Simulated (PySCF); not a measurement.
**NMR shielding calculation, with input and output: C3H5ClOSi**

The run: NMR shielding calculation of C3H5ClOSi. Method and program: GIAO WP04/pcSseg-2 NMR shielding, non-relativistic, gas phase (PySCF 2.14.0).

The geometry comes from this level: PBE0-D3(BJ)/def2-SVP. Figures and captions count atoms from 1; the log counts them from 0 in places.

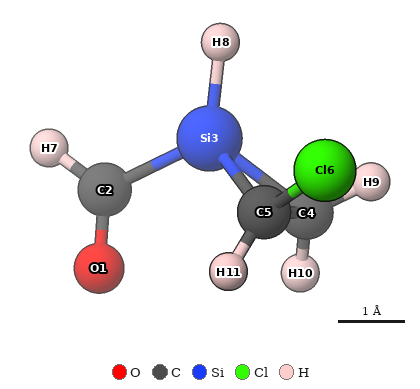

**Figure 1.** The structure (ball-and-stick view, seen at a tilt; atoms are numbered from 1 in the order of the input).

The input:
```
{"job": {"kind": "nmr", "xc": "WP04", "basis": "pcSseg-2", "pop": false}, "charge": 0, "multiplicity": 1}
O      1.847748     0.662465    -0.994225
C      1.652397    -0.296585    -0.287391
Si    -0.100573    -0.550466     0.428997
C     -1.440584     0.263056    -0.591755
C     -1.010143     1.083294     0.607858
Cl    -2.190591     1.357719     1.888382
H      2.488333    -1.008344    -0.049213
H     -0.408041    -1.689324     1.326458
H     -2.444167    -0.172993    -0.541068
H     -1.175309     0.666033    -1.576206
H     -0.433650     1.988760     0.386770
```

The first line tells a small driver script what to run in PySCF; the rest is the geometry in Å.

Launch command:
```bash
OMP_NUM_THREADS=1 python <driver script> task.json out
```

Output:
```
coarse grid: 10696 points
cycle   1  E = -953.7920343237  dE =  7.669e-01  |g| = 1.162e+00  |ddm| = 2.448e+00
cycle   2  E = -951.9298155512  dE =  1.862e+00  |g| = 2.999e+00  |ddm| = 4.251e+00
cycle   3  E = -954.0241648317  dE = -2.094e+00  |g| = 3.636e-01  |ddm| = 3.977e+00
cycle   4  E = -954.0413227868  dE = -1.716e-02  |g| = 2.653e-01  |ddm| = 4.953e-01
cycle   5  E = -954.0564923986  dE = -1.517e-02  |g| = 8.504e-02  |ddm| = 2.443e-01
cycle   6  E = -954.0582551451  dE = -1.763e-03  |g| = 2.648e-02  |ddm| = 8.793e-02
cycle   7  E = -954.0584133124  dE = -1.582e-04  |g| = 8.379e-03  |ddm| = 2.317e-02
cycle   8  E = -954.0584287717  dE = -1.546e-05  |g| = 2.109e-03  |ddm| = 7.056e-03
cycle   9  E = -954.0584296720  dE = -9.003e-07  |g| = 4.349e-04  |ddm| = 1.803e-03
final grid: 95368 points
cycle  10  E = -954.0682010070  dE = -8.858e-05  |g| = 7.460e-03  |ddm| = 4.008e-02
cycle  11  E = -954.0681663848  dE =  3.462e-05  |g| = 1.431e-02  |ddm| = 1.259e-02
cycle  12  E = -954.0682119956  dE = -4.561e-05  |g| = 2.587e-03  |ddm| = 9.416e-03
cycle  13  E = -954.0682130053  dE = -1.010e-06  |g| = 1.040e-03  |ddm| = 2.064e-03
cycle  14  E = -954.0682132110  dE = -2.057e-07  |g| = 3.752e-04  |ddm| = 9.291e-04
cycle  15  E = -954.0682132439  dE = -3.294e-08  |g| = 1.003e-04  |ddm| = 3.461e-04
cycle  16  E = -954.0682132463  dE = -2.391e-09  |g| = 2.314e-05  |ddm| = 9.577e-05
cycle  17  E = -954.0682132464  dE = -1.285e-10  |g| = 5.940e-06  |ddm| = 2.199e-05
```

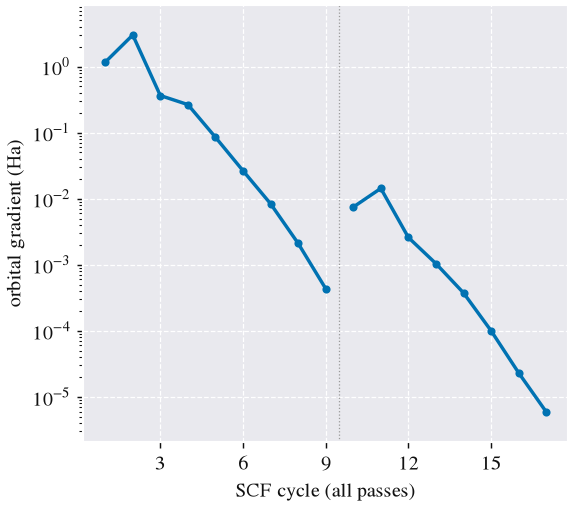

**Figure 2.** Convergence of the self-consistent field: orbital gradient against the SCF cycle. The dotted line marks the change from a coarse to the final integration grid. The first 9 cycles use a coarse grid, the final grid takes over at cycle 10, and the field converges after 17 cycles in all.

```
converged SCF energy = -954.0682132464

GIAO shielding tensors (ppm)
atom      isotropic    diamagn.    paramagn.     s11        s22        s33       span
  0 O     -516.648     395.597    -912.245  -1443.063   -511.318    404.437   1847.500
  1 C      -73.308     251.350    -324.658   -201.643    -98.695     80.413    282.056
  2 Si     444.518     884.096    -439.577    327.432    355.595    650.528    323.096
  3 C      154.983     251.059     -96.077    127.227    159.637    178.084     50.857
  4 C      127.742     251.067    -123.325     84.807    114.417    184.002     99.195
  5 Cl     776.002    1149.316    -373.314    562.738    684.216   1081.053    518.314
  6 H       20.045      27.579      -7.534     14.040     20.950     25.146     11.106
  7 H       28.359      30.436      -2.077     23.926     27.456     33.694      9.768
  8 H       30.358      30.069       0.289     26.161     28.220     36.693     10.531
  9 H       29.794      31.223      -1.429     25.263     26.539     37.581     12.318
 10 H       28.105      30.823      -2.717     22.032     27.524     34.760     12.728
```

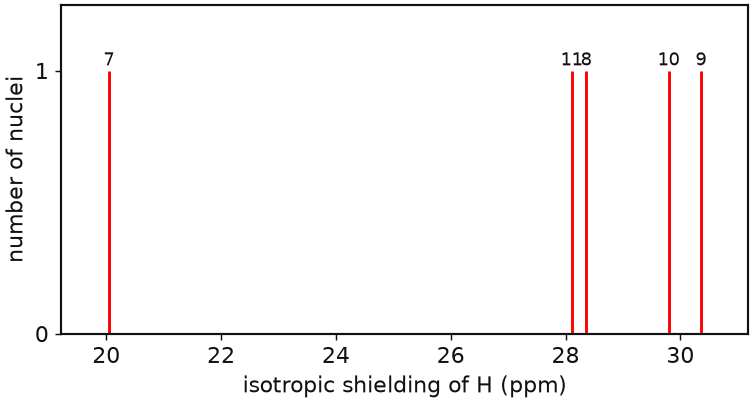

**Figure 3.** Isotropic shieldings of the hydrogen nuclei in this fixed geometry, labelled by atom number; shielding grows to the right, so chemical shift grows to the left. The least shielded is H7 (20.0 ppm), the most shielded H9 (30.4 ppm).

Key numbers:

| quantity | value |
| --- | --- |
| outcome | converged |
| total energy | −954.068213 hartree |
| HOMO | −8.22 eV |
| LUMO | −4.31 eV |
| dipole moment | 2.46 D |
| isotropic shielding, O | −516.6 ppm |
| isotropic shielding, C | −73.3 to 155.0 ppm |
| isotropic shielding, Si | 444.5 ppm |
| isotropic shielding, Cl | 776.0 ppm |
| isotropic shielding, H | 20.0 to 30.4 ppm |
| hardware | 1 CPU thread, shared host |
| wall time | 70 s |
| peak memory | 1.3 GiB |

Hardware: one thread of Arm Neoverse V1. The machine was shared with other jobs.
